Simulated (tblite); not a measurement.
# Geometry relaxation, with input and output: Al₂H₄O₅ (part 1 of 2)

The run: geometry relaxation of Al₂H₄O₅, SMILES [OH][Al]([OH])[O][Al]([OH])[OH]. Method and program: GFN2-xTB geometry optimisation, gas phase (tblite 0.8.0).

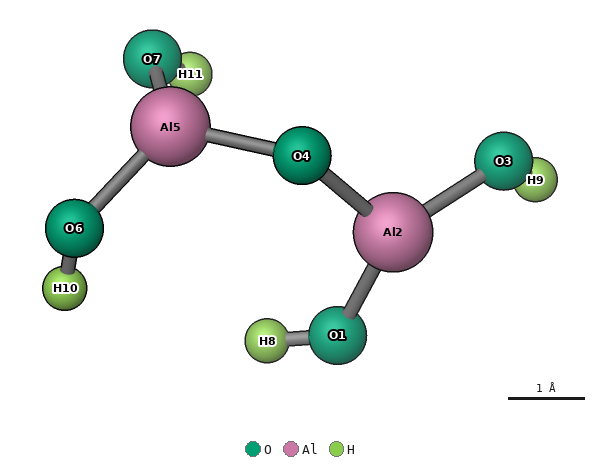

**Figure 1.** The structure as given in the input (ball-and-stick view, seen at a tilt; atoms are numbered from 1 in the order of the input). Sticks mark near contacts.

**The input**
```
{"job": {"kind": "relax", "xc": "GFN2-xTB", "basis": "xTB"}, "charge": 0, "multiplicity": 1}
O      2.887798    -0.411724    -1.184079
Al     2.456561     0.181443     0.515760
O      2.058429     2.026803     0.704445
O      1.454535    -0.994184     1.569040
Al     0.184592    -2.175399     0.911848
O      0.860914    -3.804953     0.245089
O     -1.238749    -1.449424    -0.053842
H      2.438794    -1.127443    -1.662106
H      2.153297     2.657104     0.008551
H      1.269782    -3.923467    -0.610851
H     -1.143796    -0.737567    -0.714032
```

The first line tells a small driver script what to run in tblite; the rest is the geometry in Å.

Machine: 1 CPU thread, shared host.

Command:
```bash
OMP_NUM_THREADS=1 python <driver script> task.json out
```

**Log**
```
step      E/eV     max force
  0    -673.38697    3.424
  1    -674.07993    2.710
  2    -675.57230    2.363
  3    -675.92580    1.917
  4    -675.99991    0.603
  5    -676.01352    0.368
  6    -676.04124    0.444
  7    -676.07671    0.717
  8    -676.12191    0.918
  9    -676.16706    0.795
 10    -676.21999    0.491
 11    -676.25571    0.499
 12    -676.29969    0.395
 13    -676.32070    0.507
 14    -676.30906    1.192
 15    -676.33595    0.336
 16    -676.34163    0.248
 17    -676.35079    0.191
 18    -676.36319    0.292
 19    -676.36946    0.291
 20    -676.37953    0.227
 21    -676.38514    0.228
 22    -676.38935    0.276
 23    -676.39479    0.319
 24    -676.40394    0.375
 25    -676.41622    0.380
 26    -676.41943    0.981
 27    -676.43871    0.228
 28    -676.44532    0.212
 29    -676.45422    0.294
 30    -676.46035    0.250
 31    -676.46713    0.182
 32    -676.47259    0.211
 33    -676.47770    0.299
 34    -676.48473    0.357
 35    -676.49413    0.304
 36    -676.51823    0.349
 37    -676.52657    0.422
 38    -676.55977    0.723
 39    -676.58870    0.723
 40    -676.61416    0.755
 41    -676.62351    1.057
 42    -676.64638    0.399
 43    -676.65448    0.266
 44    -676.66290    0.229
 45    -676.67161    0.270
 46    -676.67754    0.394
 47    -676.68526    0.464
 48    -676.70109    0.375
 49    -676.71874    0.286
 50    -676.72400    0.340
 51    -676.73112    0.311
 52    -676.73972    0.279
 53    -676.75287    0.289
 54    -676.76070    0.332
 55    -676.76392    0.160
 56    -676.76670    0.169
 57    -676.76856    0.108
 58    -676.76991    0.100
 59    -676.77207    0.162
 60    -676.77482    0.217
 61    -676.77867    0.222
 62    -676.78182    0.219
 63    -676.78411    0.146
 64    -676.78548    0.116
 65    -676.78680    0.107
 66    -676.78825    0.089
 67    -676.78915    0.059
 68    -676.78960    0.067
 69    -676.79000    0.088
 70    -676.79056    0.094
 71    -676.79119    0.079
 72    -676.79174    0.065
 73    -676.79211    0.080
 74    -676.79239    0.053
 75    -676.79261    0.063
 76    -676.79304    0.076
 77    -676.79372    0.103
 78    -676.79478    0.125
 79    -676.79591    0.132
 80    -676.79676    0.097
 81    -676.79723    0.069
 82    -676.79751    0.060
 83    -676.79773    0.043
 84    -676.79786    0.046
 85    -676.79794    0.037
 86    -676.79805    0.049
 87    -676.79826    0.061
 88    -676.79873    0.094
 89    -676.79950    0.133
 90    -676.80023    0.143
 91    -676.80070    0.062
 92    -676.80090    0.045
 93    -676.80105    0.037
 94    -676.80128    0.049
 95    -676.80157    0.081
 96    -676.80200    0.065
 97    -676.80273    0.078
 98    -676.80336    0.067
 99    -676.80372    0.026
100    -676.80381    0.021
101    -676.80386    0.019
102    -676.80394    0.023
103    -676.80406    0.038
104    -676.80422    0.034
105    -676.80437    0.029
106    -676.80449    0.023
107    -676.80457    0.017
108    -676.80463    0.016
109    -676.80466    0.012
110    -676.80468    0.010
111    -676.80469    0.010
112    -676.80470    0.011
113    -676.80472    0.020
114    -676.80477    0.026
115    -676.80483    0.027
116    -676.80489    0.020
117    -676.80494    0.014
118    -676.80495    0.008
```

**Trajectory as extended XYZ (Å, eV, eV/Å), 31 frames, from step=0 to step=118**
```
11
Properties=species:S:1:pos:R:3:forces:R:3 step=0 energy=-673.38697
O     2.8878   -0.4117   -1.1841   -0.7900   0.2730   2.0080
Al    2.4566    0.1814    0.5158   -2.6550   0.4770  -1.0890
O     2.0584    2.0268    0.7044    0.9030  -3.2920   0.2760
O     1.4545   -0.9942    1.5690   -0.1410   0.0220  -2.1360
Al    0.1846   -2.1754    0.9118    1.3850   0.6160  -2.7140
O     0.8609   -3.8050    0.2451   -1.0990   2.2350   1.2160
O    -1.2387   -1.4494   -0.0538    1.9880  -0.4670   0.8890
H     2.4388   -1.1274   -1.6621    0.5580   0.6190   0.5850
H     2.1533    2.6571    0.0086    0.1450   0.1560  -0.3050
H     1.2698   -3.9235   -0.6109   -0.1810   0.1000   0.3240
H    -1.1438   -0.7376   -0.7140   -0.1140  -0.7390   0.9450
11
Properties=species:S:1:pos:R:3:forces:R:3 step=4 energy=-675.99991
O     2.8040   -0.3903   -1.0124    0.0590   0.2690  -0.1860
Al    2.1916    0.1838    0.4209   -0.1230   0.2920  -0.0480
O     2.1471    1.8261    0.6507   -0.0420  -0.2450   0.1660
O     1.4311   -0.9878    1.3459   -0.0750   0.1230   0.2210
Al    0.3426   -2.0800    0.6720    0.2690   0.0340  -0.0600
O     0.7982   -3.6248    0.2872   -0.0200   0.0360   0.2320
O    -1.0568   -1.4878    0.0185   -0.0940  -0.2030   0.0760
H     2.5049   -1.0627   -1.5976    0.1750  -0.3510  -0.2490
H     2.1626    2.5762    0.0698    0.0820  -0.0550   0.1050
H     1.2197   -3.9057   -0.5081    0.1440  -0.3420  -0.0900
H    -1.1628   -0.8059   -0.6171   -0.3740   0.4420  -0.1670
11
Properties=species:S:1:pos:R:3:forces:R:3 step=8 energy=-676.12191
O     2.7777   -0.3452   -1.0831   -0.4550  -0.4020  -0.2070
Al    2.1378    0.1970    0.3764    0.2630  -0.5010  -0.2960
O     2.1375    1.7984    0.6980   -0.0840   0.2920   0.1940
O     1.4160   -0.9330    1.3865   -0.0250  -0.0390  -0.1380
Al    0.4031   -2.0449    0.6238   -0.6050  -0.0120  -0.1430
O     0.8238   -3.6231    0.3071    0.2830   0.1360  -0.3280
O    -1.0565   -1.4900   -0.0142    0.3730   0.5270  -0.5270
H     2.5940   -1.1175   -1.6259    0.3470   0.4690   0.3270
H     2.1917    2.5439    0.1209    0.0970   0.2090  -0.0100
H     1.2326   -4.0004   -0.4709   -0.1750  -0.0660   0.4450
H    -1.2755   -0.7440   -0.5887   -0.0210  -0.6130   0.6830
11
Properties=species:S:1:pos:R:3:forces:R:3 step=12 energy=-676.29969
O     2.6640   -0.3212   -1.1904   -0.0680   0.0300   0.1420
Al    2.0963    0.1837    0.2974    0.1190   0.1650   0.2700
O     2.1130    1.7720    0.7704    0.0150   0.0380  -0.3680
O     1.3756   -0.8904    1.3714    0.1060  -0.1210  -0.2350
Al    0.4111   -2.0025    0.5448    0.0910  -0.1070   0.2690
O     0.8982   -3.5546    0.3015    0.1690  -0.0450  -0.1550
O    -0.9809   -1.4508   -0.1244   -0.2820  -0.0510  -0.2730
H     2.7832   -1.1450   -1.6437    0.0530   0.0310  -0.0670
H     2.2579    2.5264    0.2092    0.0480  -0.0090   0.1800
H     1.2273   -4.1629   -0.3470   -0.0920  -0.0400   0.1770
H    -1.4634   -0.7136   -0.4595   -0.1580   0.1100   0.0580
11
Properties=species:S:1:pos:R:3:forces:R:3 step=16 energy=-676.34163
O     2.6192   -0.3235   -1.2083    0.1520  -0.0750   0.0560
Al    2.1088    0.1868    0.2957   -0.0320   0.0080   0.0330
O     2.1036    1.7698    0.7643    0.0410   0.0140  -0.1540
O     1.3745   -0.8971    1.3417    0.0890  -0.0690   0.0490
Al    0.3922   -2.0038    0.5425   -0.0130   0.0390  -0.1130
O     0.9397   -3.5277    0.2857    0.0610  -0.0120   0.0250
O    -0.9733   -1.4398   -0.1892   -0.2010  -0.1280  -0.0680
H     2.8454   -1.1352   -1.6499   -0.0650   0.1820   0.0320
H     2.2863    2.5390    0.2434    0.0560   0.1330   0.0480
H     1.2159   -4.2201   -0.2927   -0.0560  -0.1210   0.0340
H    -1.5300   -0.7072   -0.4034   -0.0330   0.0290   0.0590
11
Properties=species:S:1:pos:R:3:forces:R:3 step=20 energy=-676.37953
O     2.6423   -0.3183   -1.1759    0.1280   0.1180  -0.0520
Al    2.1075    0.1870    0.3106    0.0400   0.0150  -0.0010
O     2.1137    1.7816    0.7075   -0.0190   0.1010   0.0620
O     1.3920   -0.9347    1.3296   -0.2230   0.0310  -0.0290
Al    0.3743   -1.9988    0.4975    0.0070  -0.0910  -0.1080
O     0.9814   -3.5122    0.2773   -0.0070   0.0170  -0.0870
O    -1.0268   -1.4793   -0.2382    0.0640  -0.0070   0.1460
H     2.8628   -1.0975   -1.6611    0.0220  -0.1070  -0.0990
H     2.3213    2.5972    0.2744    0.0300   0.0180   0.0240
H     1.1807   -4.2777   -0.2428   -0.1140   0.0260   0.1040
H    -1.5671   -0.7060   -0.3491    0.0720  -0.1210   0.0390
11
Properties=species:S:1:pos:R:3:forces:R:3 step=24 energy=-676.40394
O     2.6891   -0.2965   -1.1873    0.0750  -0.1570   0.0650
Al    2.1068    0.1954    0.3044    0.0530   0.0710  -0.1500
O     2.1133    1.7999    0.7019    0.0330  -0.0190  -0.0410
O     1.3386   -0.9257    1.3020    0.0960   0.3010  -0.1850
Al    0.3763   -2.0063    0.4374    0.0170   0.0340   0.2260
O     1.0153   -3.4973    0.2506    0.1160  -0.3180  -0.1620
O    -1.0427   -1.5051   -0.2405   -0.2720   0.0850  -0.0760
H     2.8943   -1.0850   -1.6829   -0.0730   0.2620   0.1650
H     2.3589    2.6307    0.3105   -0.0280  -0.1910   0.0880
H     1.1259   -4.3358   -0.1750   -0.0840   0.0530   0.0700
H    -1.5936   -0.7331   -0.2912    0.0660  -0.1210   0.0000
11
Properties=species:S:1:pos:R:3:forces:R:3 step=28 energy=-676.44532
O     2.7746   -0.2714   -1.1715    0.1090   0.0880  -0.0710
Al    2.1262    0.2267    0.2702   -0.0540   0.0970   0.0010
O     2.1157    1.8137    0.6973    0.0300   0.0670   0.0800
O     1.2742   -0.8548    1.2236    0.0420  -0.1210  -0.1030
Al    0.3765   -2.0267    0.4061   -0.0890  -0.0420   0.1410
O     1.0626   -3.5105    0.1980   -0.0480   0.1430   0.0310
O    -1.0857   -1.5580   -0.2293    0.0090  -0.2110  -0.0170
H     2.9139   -1.0448   -1.6961    0.0540  -0.0900  -0.0510
H     2.4017    2.6499    0.3596    0.0260   0.0060   0.0090
H     1.0387   -4.4087   -0.0975   -0.0440   0.0340  -0.0140
H    -1.6162   -0.7743   -0.2306   -0.0360   0.0290  -0.0050
11
Properties=species:S:1:pos:R:3:forces:R:3 step=32 energy=-676.47259
O     2.9177   -0.2349   -1.1468   -0.0460   0.0780  -0.0430
Al    2.1507    0.2718    0.2425    0.0360   0.0130  -0.1280
O     2.1296    1.8547    0.6953   -0.0050  -0.0880   0.1000
O     1.2259   -0.8237    1.1120    0.1080  -0.0110  -0.0540
Al    0.3444   -2.0685    0.4106   -0.0260   0.0890  -0.0620
O     1.0846   -3.5158    0.1472   -0.0110   0.1040   0.1830
O    -1.1498   -1.6703   -0.2004   -0.1430  -0.0060   0.0280
H     2.9085   -1.0000   -1.7073    0.1070   0.0080   0.0780
H     2.4453    2.6929    0.3940    0.0490   0.0510  -0.0070
H     0.9299   -4.4287   -0.0346   -0.0180  -0.1300  -0.0840
H    -1.6045   -0.8362   -0.1828   -0.0500  -0.1070  -0.0110
11
Properties=species:S:1:pos:R:3:forces:R:3 step=36 energy=-676.51823
O     2.9849   -0.1567   -1.2127   -0.0320   0.0170  -0.1600
Al    2.1519    0.3347    0.1401    0.1860  -0.0950   0.2510
O     2.1489    1.8613    0.7678    0.0250   0.0690  -0.1690
O     1.2424   -0.7987    0.9732   -0.1490  -0.0100  -0.1480
Al    0.3084   -2.0623    0.3936    0.0400  -0.1960  -0.1370
O     1.0753   -3.5160    0.1887   -0.1920  -0.2700   0.0790
O    -1.2331   -1.7658   -0.1781    0.1510  -0.0490   0.1710
H     3.0167   -0.9860   -1.6777    0.0770   0.1260   0.0650
H     2.5034    2.6847    0.4591    0.0100   0.0150   0.0690
H     0.8531   -4.4278    0.0150    0.0900   0.3370   0.0210
H    -1.6697   -0.9263   -0.1393   -0.2070   0.0570  -0.0400
11
Properties=species:S:1:pos:R:3:forces:R:3 step=40 energy=-676.61416
O     3.1465    0.0353   -1.3385    0.0410   0.0170   0.3300
Al    2.2476    0.4393    0.0251   -0.1290  -0.2230  -0.1500
O     2.2105    1.9013    0.8023    0.1080  -0.0610  -0.1530
O     1.1846   -0.7548    0.5581   -0.1000   0.0070  -0.2000
Al    0.2369   -2.1122    0.2628   -0.1030   0.4620   0.1580
O     1.0402   -3.5505    0.2831   -0.1840  -0.7270  -0.0880
O    -1.3983   -1.9831   -0.0799    0.3120   0.0580   0.1640
H     3.2788   -0.8685   -1.6104    0.0030   0.1760  -0.0890
H     2.6598    2.7226    0.6468   -0.0310  -0.0120   0.0610
H     0.6524   -4.4199    0.1760    0.2660   0.2980   0.0440
H    -1.8768   -1.1684    0.0042   -0.1850   0.0040  -0.0780
11
Properties=species:S:1:pos:R:3:forces:R:3 step=44 energy=-676.66290
O     3.2398    0.0938   -1.3179    0.0950   0.0110   0.1500
Al    2.2471    0.4664   -0.0261    0.0190  -0.0240  -0.1220
O     2.2427    1.8950    0.7941    0.0510   0.1770  -0.0150
O     1.1265   -0.7087    0.3846   -0.0230  -0.0440   0.0120
Al    0.2340   -2.1116    0.2381   -0.0090  -0.1420   0.0820
O     1.0181   -3.5779    0.2814   -0.1400  -0.0670  -0.0140
O    -1.4120   -2.0514   -0.0064    0.0570   0.0690   0.0930
H     3.3320   -0.8084   -1.6002    0.0780   0.0200  -0.1850
H     2.7008    2.7231    0.7079   -0.0640  -0.1070   0.0560
H     0.5794   -4.4218    0.2327    0.1540   0.0740   0.0040
H    -1.9262   -1.2574    0.0417   -0.2190   0.0330  -0.0610
11
Properties=species:S:1:pos:R:3:forces:R:3 step=48 energy=-676.70109
O     3.3270    0.1361   -1.2843    0.0970  -0.1410  -0.0450
Al    2.2326    0.4856   -0.0763    0.1930  -0.0030  -0.0270
O     2.2706    1.8969    0.7701   -0.1090   0.0920   0.0390
O     1.0963   -0.7040    0.2447    0.1220   0.1430   0.0750
Al    0.2251   -2.1198    0.2207   -0.3320  -0.1750   0.0090
O     0.9892   -3.5954    0.2890    0.0260   0.2130   0.0050
O    -1.4314   -2.0656    0.0593   -0.0430   0.0820   0.0810
H     3.4272   -0.7417   -1.6385    0.0720   0.1410  -0.1050
H     2.7375    2.7226    0.7811   -0.0470  -0.1040   0.0060
H     0.5510   -4.4345    0.2923    0.0160  -0.1510  -0.0020
H    -2.0430   -1.3389    0.0717    0.0040  -0.0960  -0.0380
11
Properties=species:S:1:pos:R:3:forces:R:3 step=52 energy=-676.73972
O     3.4092    0.1322   -1.2571   -0.0450   0.2180   0.1140
Al    2.2594    0.4749   -0.0956    0.1130  -0.0990   0.0310
O     2.2505    1.9070    0.7351   -0.0800  -0.1690  -0.0470
O     1.1161   -0.7247    0.2118   -0.0150  -0.0510  -0.0150
Al    0.1728   -2.1206    0.2265    0.1730   0.2100   0.0540
O     0.9542   -3.5928    0.3032   -0.1700   0.2210  -0.0090
O    -1.4737   -2.0069    0.1237   -0.0740  -0.1670   0.0060
H     3.5455   -0.6655   -1.7461    0.0640  -0.1030  -0.1030
H     2.7471    2.7086    0.8373   -0.0540  -0.1040  -0.0430
H     0.5973   -4.4721    0.3268    0.0460   0.0090   0.0000
H    -2.1962   -1.3990    0.0642    0.0430   0.0360   0.0110
```

Run time: the GFN2-xTB geometry optimisation behind this (11 atoms in its input) took 2.1 s of wall time on one thread of Arm Neoverse N1. The machine was shared with other jobs, which can slow a run.
